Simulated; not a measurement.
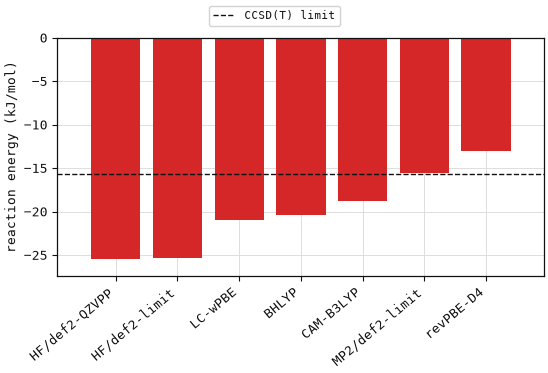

Electronic reaction energy of GaN₂H₄Br ([NH2][Ga]([NH2])[Br]) + GeSiH₃OCl ([SiH3][O][Ge][Cl]) [singlet] → GaNH₂BrCl ([NH2][Ga]([Cl])[Br]) + GeSiNH₅O ([NH2][Ge][O][SiH3]) [singlet] (SMILES in brackets) at several levels (functionals in def2-TZVPP unless a basis is named), isolated molecules at PBE0-D4 triple-zeta geometries, minima by their frequencies, no zero-point or thermal terms. The line is frozen-core CCSD(T) at the basis limit (MP2 extrapolated from triple and quadruple zeta, plus CCSD(T) less MP2 in a smaller set). No dispersion term is added to LC-wPBE, BHLYP and CAM-B3LYP. The limit lies 5.5 kJ/mol from CCSD(T)/def2-TZVPP, so the line itself is uncertain by a part of that.

**What range do the values span, the line included?**

From −25.4 kJ/mol (HF/def2-QZVPP) to −13.0 kJ/mol (revPBE-D4).

**Give the values.**

| level | kJ/mol | less CCSD(T) limit |
| --- | --- | --- |
| HF/def2-QZVPP | −25.4 | −9.8 |
| HF/def2-limit | −25.3 | −9.7 |
| LC-wPBE | −20.9 | −5.3 |
| BHLYP | −20.4 | −4.8 |
| CAM-B3LYP | −18.7 | −3.1 |
| MP2/def2-limit | −15.6 | 0.1 |
| revPBE-D4 | −13.0 | 2.6 |
| CCSD(T) limit | −15.6 | 0.0 |

Caveats: no scalar relativity up to krypton; outer-core shells are correlated without core-valence functions, which makes the correlated values less sure; one conformer of each flexible molecule.
